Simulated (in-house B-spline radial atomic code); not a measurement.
The francium ion Fr²⁺ in the configuration [Xe] 4f13 5d10 6s2 6p5 7f1 (high spin). Level of theory: scalar-relativistic (spin-free one-electron X2C) BHandHLYP, spin-polarised, spherical density, exact exchange averaged over the configuration, Fermi nucleus, basis-set limit. Computed with an in-house B-spline radial code. Radial functions and radii carry no picture-change correction.

```
Z = 87
electrons = 85.0
configuration = [Xe] 4f13 5d10 6s2 6p5 7f1
hamiltonian = x2c
method = bhandhlyp
spin_polarised = True
nucleus = fermi
rms_radius = 5.6951
mass_number = 223
atomic_mass = 223.019734241
speed_of_light = 137.035999084
exact_exchange = averaged over the configuration
```

The run was one of a batch (task.json lists them), launched with:
```bash
python run_scf.py task.json out
```

Wanted: the radial probability densities P² of 4f up and 7f up, each times its occupation.

4f up: outer maximum at 0.313 bohr, ⟨r⟩ = 0.392 bohr, 0 nodes, eigenvalue −309.7 eV; 7f up: outer maximum at 11.8 bohr, ⟨r⟩ = 11.1 bohr, 3 nodes, eigenvalue −4.31 eV.

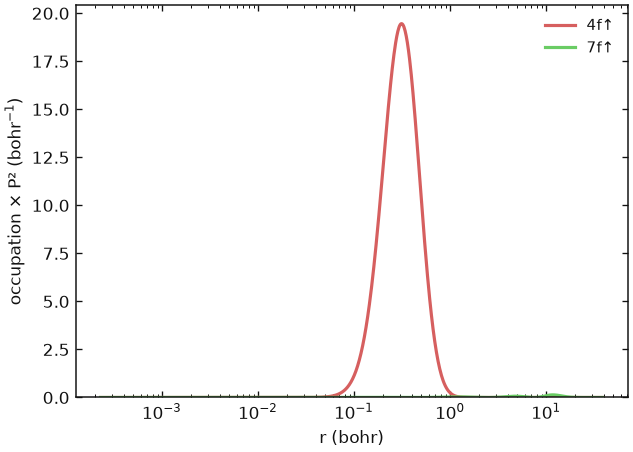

Run time: the run behind this needed 0.33 s of wall time on one thread (processor not recorded).
